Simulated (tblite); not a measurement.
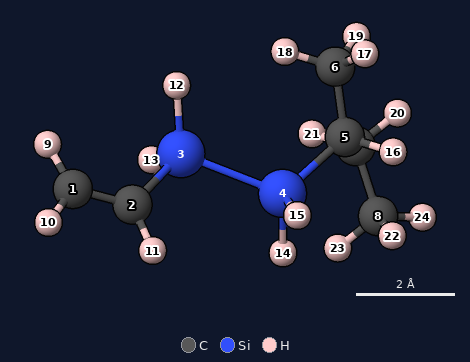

*The starting structure (ball-and-stick view, seen at a tilt; atoms are numbered from 1 in the order of the input).*

# Geometry relaxation, with input and output: C₆H₁₆Si₂ (part 1 of 4)

C₆H₁₆Si₂, computed with GFN2-xTB geometry optimisation, gas phase (tblite 0.8.0).

It belongs to a series of runs on one base structure; here: SiH2 inserted into a Si-C bond.

### Input
```
{"job": {"kind": "relax", "xc": "GFN2-xTB", "basis": "xTB"}, "charge": 0, "multiplicity": 1}
C      4.550000     0.200900     0.121700
C      3.275700     0.604400     0.230900
Si     1.859300    -0.261600    -0.500000
Si     0.017400     0.585900     0.437100
C     -1.498700    -0.442800     0.204200
C     -1.287800    -1.918700     0.273000
C     -2.279300    -0.051900    -1.065500
C     -2.665300     1.400300    -0.880300
H      4.854500    -0.679400    -0.431000
H      5.317600     0.783000     0.608300
H      3.101900     1.498100     0.822600
H      2.001700    -1.702100    -0.314100
H      1.895400     0.029200    -1.952800
H     -0.224400     1.903600    -0.169600
H      0.311400     0.855900     1.874000
H     -2.200000    -0.183600     1.056900
H     -1.509200    -2.288800     1.307000
H     -0.285600    -2.274600     0.008700
H     -2.052400    -2.415500    -0.374500
H     -3.211700    -0.669400    -1.030400
H     -1.700500    -0.242100    -1.973800
H     -2.520800     1.674900     0.175700
H     -2.007800     2.082700    -1.473200
H     -3.753200     1.531400    -1.114000
```

The first line tells a small driver script what to run in tblite; the rest is the geometry in Å.

Launch command:
```bash
OMP_NUM_THREADS=1 python <driver script> task.json out
```

### Output
```
step      E/eV     max force
  0    -663.25119    2.274
  1    -663.46767    1.588
  2    -663.53040    0.802
  3    -663.57768    0.472
  4    -663.64833    0.417
  5    -663.67514    0.384
  6    -663.70489    0.338
  7    -663.72530    0.289
  8    -663.74674    0.356
  9    -663.76264    0.346
 10    -663.77579    0.271
 11    -663.78583    0.234
 12    -663.79354    0.199
 13    -663.79921    0.172
 14    -663.80447    0.160
 15    -663.81086    0.225
 16    -663.81840    0.280
 17    -663.82554    0.204
 18    -663.83137    0.167
 19    -663.83663    0.146
 20    -663.84254    0.208
 21    -663.84952    0.217
 22    -663.85720    0.188
 23    -663.86544    0.193
 24    -663.87437    0.210
 25    -663.88350    0.244
 26    -663.89194    0.227
 27    -663.89960    0.219
 28    -663.90743    0.211
 29    -663.91628    0.232
 30    -663.92557    0.215
 31    -663.93413    0.244
 32    -663.93980    0.307
 33    -663.94816    0.287
 34    -663.95517    0.172
 35    -663.96293    0.110
 36    -663.96613    0.113
 37    -663.96982    0.128
 38    -663.97352    0.144
 39    -663.97901    0.169
 40    -663.98534    0.254
 41    -663.99046    0.209
 42    -663.99546    0.164
 43    -663.99833    0.113
 44    -664.00092    0.100
 45    -664.00374    0.110
 46    -664.00613    0.105
 47    -664.00825    0.102
 48    -664.01031    0.083
 49    -664.01236    0.089
 50    -664.01399    0.084
 51    -664.01510    0.070
 52    -664.01603    0.064
 53    -664.01720    0.078
 54    -664.01876    0.102
 55    -664.02058    0.096
 56    -664.02214    0.078
 57    -664.02336    0.108
 58    -664.02459    0.114
 59    -664.02678    0.129
 60    -664.02840    0.089
 61    -664.02938    0.059
 62    -664.03019    0.066
 63    -664.03124    0.081
 64    -664.03274    0.076
 65    -664.03440    0.069
 66    -664.03569    0.068
 67    -664.03664    0.062
 68    -664.03765    0.067
 69    -664.03894    0.086
 70    -664.04045    0.074
 71    -664.04203    0.062
 72    -664.04306    0.074
 73    -664.04453    0.078
 74    -664.04625    0.088
 75    -664.04764    0.077
 76    -664.04871    0.076
 77    -664.04974    0.078
 78    -664.05083    0.088
 79    -664.05211    0.089
 80    -664.05388    0.078
 81    -664.05547    0.077
 82    -664.05699    0.069
 83    -664.05827    0.080
 84    -664.05945    0.081
 85    -664.06104    0.093
 86    -664.06303    0.125
 87    -664.06546    0.159
 88    -664.06800    0.110
 89    -664.06992    0.088
 90    -664.07110    0.084
 91    -664.07329    0.105
 92    -664.07486    0.107
 93    -664.07600    0.065
 94    -664.07682    0.061
 95    -664.07766    0.062
 96    -664.07851    0.057
 97    -664.07922    0.049
 98    -664.07964    0.066
 99    -664.08024    0.053
100    -664.08069    0.040
101    -664.08113    0.048
102    -664.08158    0.053
103    -664.08216    0.046
104    -664.08265    0.054
105    -664.08303    0.043
106    -664.08337    0.050
107    -664.08380    0.058
108    -664.08437    0.053
109    -664.08497    0.041
110    -664.08536    0.035
111    -664.08564    0.031
112    -664.08595    0.037
113    -664.08631    0.052
114    -664.08667    0.055
115    -664.08697    0.039
116    -664.08720    0.030
117    -664.08740    0.028
118    -664.08761    0.035
119    -664.08784    0.034
120    -664.08806    0.029
121    -664.08826    0.034
122    -664.08849    0.035
123    -664.08879    0.048
124    -664.08920    0.043
125    -664.08962    0.048
126    -664.08999    0.040
127    -664.09033    0.058
128    -664.09072    0.062
129    -664.09119    0.046
130    -664.09169    0.050
131    -664.09222    0.046
132    -664.09276    0.064
133    -664.09331    0.054
134    -664.09377    0.040
135    -664.09419    0.039
136    -664.09462    0.056
137    -664.09515    0.061
138    -664.09565    0.048
139    -664.09604    0.032
140    -664.09636    0.057
141    -664.09679    0.087
142    -664.09746    0.103
143    -664.09848    0.095
144    -664.09952    0.071
145    -664.10046    0.067
146    -664.10117    0.078
147    -664.10189    0.083
148    -664.10256    0.065
149    -664.10324    0.050
150    -664.10384    0.066
151    -664.10469    0.065
152    -664.10570    0.064
153    -664.10644    0.057
154    -664.10680    0.046
155    -664.10713    0.042
156    -664.10734    0.039
157    -664.10752    0.025
158    -664.10767    0.024
159    -664.10781    0.023
160    -664.10800    0.025
161    -664.10815    0.027
162    -664.10826    0.020
163    -664.10832    0.015
164    -664.10837    0.017
165    -664.10842    0.016
166    -664.10847    0.012
167    -664.10853    0.014
168    -664.10857    0.013
169    -664.10861    0.012
170    -664.10864    0.010
```

### Trajectory as extended XYZ (Å, eV, eV/Å), 34 of the 171 frames kept, from step=0 to step=170
```
24
Properties=species:S:1:pos:R:3:forces:R:3 step=0 energy=-663.25119
C     4.5500    0.2009    0.1217   -0.7440   0.4640   0.2150
C     3.2757    0.6044    0.2309    2.1880   0.2670   0.5600
Si    1.8593   -0.2616   -0.5000   -0.5550  -0.8670  -1.3630
Si    0.0174    0.5859    0.4371    0.6140   1.1700   0.7170
C    -1.4987   -0.4428    0.2042   -1.5690   0.1890   0.5310
C    -1.2878   -1.9187    0.2730   -0.6880  -1.8040   0.6320
C    -2.2793   -0.0519   -1.0655   -0.3510  -0.3540   1.0180
C    -2.6653    1.4003   -0.8803   -0.5970   0.9610  -0.4640
H     4.8545   -0.6794   -0.4310   -0.1320   0.2200   0.1390
H     5.3176    0.7830    0.6083    0.2560  -0.1850  -0.1040
H     3.1019    1.4981    0.8226   -0.0400  -0.0410  -0.0840
H     2.0017   -1.7021   -0.3141    0.1930  -0.2190  -0.0970
H     1.8954    0.0292   -1.9528    0.0420  -0.1850   0.0810
H    -0.2244    1.9036   -0.1696    0.1380   0.0700   0.2130
H     0.3114    0.8559    1.8740   -0.2880  -0.0430  -0.1920
H    -2.2000   -0.1836    1.0569    0.5100  -0.2310  -0.7380
H    -1.5092   -2.2888    1.3070    0.3810   0.1970  -0.7330
H    -0.2856   -2.2746    0.0087   -0.3680   0.1490  -0.1220
H    -2.0524   -2.4155   -0.3745    0.7540   0.1150   0.3680
H    -3.2117   -0.6694   -1.0304    0.6760   0.3050  -0.5030
H    -1.7005   -0.2421   -1.9738   -0.2440  -0.0050   0.1660
H    -2.5208    1.6749    0.1757   -0.3050   0.0530  -0.4590
H    -2.0078    2.0827   -1.4732   -0.9260  -0.4930   0.2940
H    -3.7532    1.5314   -1.1140    1.0540   0.2670  -0.0740
24
Properties=species:S:1:pos:R:3:forces:R:3 step=5 energy=-663.67514
C     4.5732    0.2250    0.1418    0.2660  -0.0980  -0.0200
C     3.3141    0.6013    0.2428   -0.1130   0.2420   0.0870
Si    1.8662   -0.2956   -0.5591    0.0560   0.0130   0.1150
Si    0.0389    0.6271    0.4658    0.0460  -0.1530  -0.1090
C    -1.5215   -0.4565    0.2413   -0.2890   0.2350   0.0950
C    -1.3138   -1.9632    0.2977   -0.0030  -0.1080   0.0640
C    -2.2914   -0.0415   -1.0111   -0.0930  -0.1970  -0.0050
C    -2.6912    1.4147   -0.8861   -0.1880   0.2550  -0.1040
H     4.8420   -0.6580   -0.4174    0.0790   0.0270   0.0360
H     5.3848    0.7676    0.6060    0.0280  -0.0640  -0.0310
H     3.1005    1.5023    0.8191   -0.0280  -0.1610  -0.1150
H     2.0329   -1.7427   -0.3349    0.1140   0.0630  -0.1640
H     1.9052    0.0050   -1.9948    0.0630  -0.1500  -0.0840
H    -0.2066    1.9435   -0.1424    0.0790   0.0320   0.1900
H     0.2775    0.8617    1.8959   -0.1150   0.0250   0.0780
H    -2.2091   -0.1990    1.0537    0.0230  -0.0650   0.1670
H    -1.4813   -2.3181    1.3127    0.0700  -0.1190  -0.0550
H    -0.3208   -2.2643   -0.0096    0.1810  -0.0320  -0.0670
H    -2.0186   -2.4591   -0.3687   -0.0590  -0.0770   0.1220
H    -3.1873   -0.6597   -1.0916   -0.1460  -0.0610   0.0900
H    -1.7324   -0.2346   -1.9201    0.3210   0.0760  -0.1410
H    -2.5693    1.7102    0.1460   -0.1470   0.2450   0.1910
H    -2.0807    2.0701   -1.4895    0.1280   0.0860  -0.1750
H    -3.7230    1.5835   -1.1563   -0.2720  -0.0130  -0.1640
24
Properties=species:S:1:pos:R:3:forces:R:3 step=10 energy=-663.77579
C     4.6059    0.2281    0.1500   -0.0510  -0.0130  -0.0380
C     3.3425    0.6087    0.2381   -0.0220  -0.0420  -0.0540
Si    1.8954   -0.2985   -0.5688   -0.0720   0.0540   0.0660
Si    0.0377    0.6059    0.4703   -0.0780  -0.0950   0.0210
C    -1.5644   -0.4544    0.2685    0.1350   0.0240   0.0110
C    -1.3114   -1.9753    0.3064   -0.0270   0.1170  -0.0360
C    -2.3202   -0.0276   -1.0013    0.0680   0.0100   0.1600
C    -2.7394    1.4515   -0.9070    0.0230  -0.1800  -0.0550
H     4.8662   -0.6543   -0.4086    0.0830  -0.0760  -0.0360
H     5.4340    0.7504    0.6044   -0.0390   0.0510   0.0540
H     3.0909    1.4967    0.8077    0.1010   0.0170  -0.0080
H     2.0881   -1.7477   -0.3946    0.0790   0.0250  -0.0370
H     1.9309   -0.0560   -2.0237    0.0360  -0.0310   0.0560
H    -0.1720    1.9647   -0.0687    0.0010  -0.0810   0.0590
H     0.2249    0.8637    1.9131   -0.0150  -0.0990  -0.0180
H    -2.2251   -0.2187    1.1133    0.0140  -0.0330  -0.1010
H    -1.4426   -2.3674    1.3132    0.0960   0.0870   0.0320
H    -0.3133   -2.2539   -0.0311   -0.0550   0.1010  -0.0350
H    -2.0221   -2.5005   -0.3298   -0.0690   0.0410  -0.0260
H    -3.2088   -0.6650   -1.1023    0.0900   0.1340  -0.0280
H    -1.6890   -0.2022   -1.8851   -0.1790   0.0720   0.1910
H    -2.6494    1.7911    0.1275   -0.1020  -0.0020  -0.2050
H    -2.1004    2.0762   -1.5283   -0.0700  -0.0110   0.0700
H    -3.7703    1.6042   -1.2222    0.0550  -0.0690  -0.0430
24
Properties=species:S:1:pos:R:3:forces:R:3 step=15 energy=-663.81086
C     4.6154    0.2197    0.1413   -0.0300  -0.0020   0.0120
C     3.3521    0.6050    0.2255    0.0760  -0.0660  -0.0200
Si    1.8925   -0.2954   -0.5585    0.0930  -0.0630  -0.1190
Si    0.0325    0.5821    0.4822    0.0420   0.0970   0.1350
C    -1.5671   -0.4497    0.2857   -0.0760  -0.0520  -0.0340
C    -1.3150   -1.9651    0.3045    0.0410   0.0110  -0.0070
C    -2.3217   -0.0200   -0.9710   -0.0620   0.1220  -0.1780
C    -2.7603    1.4475   -0.9261   -0.0190   0.0970   0.0450
H     4.8969   -0.6642   -0.4092   -0.0080   0.0070   0.0040
H     5.4289    0.7525    0.6131   -0.0210   0.0080  -0.0090
H     3.1200    1.4958    0.7967    0.0380   0.0500   0.0050
H     2.1328   -1.7396   -0.4259    0.0170  -0.0480   0.0610
H     1.9493   -0.0850   -2.0184   -0.0330   0.0610   0.0430
H    -0.1622    1.9500   -0.0242   -0.0480   0.0090  -0.0260
H     0.2022    0.8291    1.9248    0.0460  -0.1090   0.0750
H    -2.2316   -0.2299    1.1235   -0.0520   0.0630   0.1070
H    -1.3990   -2.3554    1.3172    0.0320   0.0360   0.0020
H    -0.3217   -2.2225   -0.0598   -0.0430  -0.0010  -0.1040
H    -2.0418   -2.4945   -0.3145    0.0020   0.0740   0.0660
H    -3.2068   -0.6461   -1.1012   -0.0380  -0.0930   0.0830
H    -1.6949   -0.1779   -1.8474    0.0810  -0.0820  -0.1080
H    -2.7117    1.8273    0.0908   -0.0550  -0.0130   0.0650
H    -2.1170    2.0762   -1.5362   -0.0090  -0.0230  -0.0170
H    -3.7833    1.5798   -1.2719    0.0270  -0.0830  -0.0800
24
Properties=species:S:1:pos:R:3:forces:R:3 step=21 energy=-663.84952
C     4.6356    0.2034    0.1367    0.0720   0.0140   0.0000
C     3.3751    0.5940    0.2095   -0.0430   0.0670   0.0270
Si    1.9085   -0.3126   -0.5594   -0.0690   0.0180   0.1520
Si    0.0403    0.5721    0.5348    0.1100  -0.0260  -0.1100
C    -1.5842   -0.4202    0.2982    0.1030   0.0230   0.0780
C    -1.3126   -1.9278    0.2996   -0.0420  -0.0890   0.0130
C    -2.3302   -0.0019   -0.9716    0.0610  -0.1650   0.1270
C    -2.7943    1.4533   -0.9512   -0.0260  -0.0140  -0.0800
H     4.9322   -0.6800   -0.4082   -0.0210   0.0330   0.0640
H     5.4272    0.7588    0.6190    0.0860  -0.0670  -0.0560
H     3.1715    1.5022    0.7713   -0.0700  -0.0730  -0.0560
H     2.1936   -1.7575   -0.4255   -0.0670   0.0940   0.0200
H     1.9490   -0.0765   -2.0134   -0.0550   0.0300   0.0080
H    -0.1775    1.9375    0.0237    0.0200  -0.0010   0.1020
H     0.2106    0.7236    1.9934    0.0520  -0.0180  -0.0380
H    -2.2512   -0.2144    1.1469    0.0320   0.0370  -0.1290
H    -1.3171   -2.3191    1.3156    0.0860   0.0320  -0.0180
H    -0.3562   -2.1815   -0.1551   -0.0170   0.0360  -0.0390
H    -2.0806   -2.4590   -0.2598   -0.1050  -0.0230   0.0340
H    -3.2060   -0.6505   -1.0697   -0.0070  -0.0110  -0.0470
H    -1.6922   -0.1836   -1.8403   -0.0420   0.0020  -0.0080
H    -2.8218    1.8507    0.0606   -0.0290  -0.0750   0.0070
H    -2.1401    2.0828   -1.5431    0.0820   0.0830   0.0000
H    -3.7914    1.5260   -1.3712   -0.1120   0.0900  -0.0500
24
Properties=species:S:1:pos:R:3:forces:R:3 step=26 energy=-663.89194
C     4.6717    0.1984    0.1381   -0.0520   0.0030  -0.0140
C     3.4094    0.5911    0.1970    0.0250  -0.0190   0.0250
Si    1.9216   -0.3156   -0.5292    0.0640   0.0640  -0.0870
Si    0.0739    0.5557    0.5759   -0.1500  -0.0220  -0.0070
C    -1.5728   -0.3892    0.3082   -0.0960  -0.0200  -0.1350
C    -1.3179   -1.8988    0.2916   -0.0070   0.0580   0.0300
C    -2.3327   -0.0035   -0.9663   -0.0500   0.0920  -0.1390
C    -2.8405    1.4445   -1.0098    0.0460  -0.0260   0.1210
H     4.9599   -0.6990   -0.3837   -0.0280  -0.0640  -0.0050
H     5.4848    0.7414    0.5979   -0.0290   0.0470  -0.0080
H     3.1787    1.5040    0.7310    0.0690   0.0970   0.0500
H     2.2212   -1.7508   -0.4012   -0.0750  -0.0130  -0.0060
H     1.9092   -0.0450   -1.9826   -0.0290  -0.0360   0.0700
H    -0.1843    1.9335    0.1308    0.0780   0.0670   0.1140
H     0.2588    0.5903    2.0430    0.0270   0.0510  -0.0880
H    -2.2553   -0.1678    1.1359    0.0680  -0.0270   0.0760
H    -1.1773   -2.2797    1.2986    0.0800  -0.0010   0.0690
H    -0.4248   -2.1331   -0.2880   -0.1220  -0.0850  -0.0530
H    -2.1650   -2.4259   -0.1486    0.0350  -0.0380   0.0390
H    -3.1985   -0.6709   -1.0391    0.0110   0.0300  -0.0340
H    -1.7032   -0.2019   -1.8361    0.0000   0.0070  -0.0480
H    -2.9680    1.8245    0.0005   -0.0140  -0.0010   0.0810
H    -2.1458    2.1085   -1.5239   -0.0620  -0.1180   0.0190
H    -3.8148    1.5093   -1.4989    0.2110  -0.0480  -0.0690
```

Cost: the GFN2-xTB geometry optimisation behind this (24 atoms in its input) took 1.5 s (wall time) on one thread of Arm Neoverse V2, with a peak memory of 0.18 GiB. The host was shared, so the time is rough.
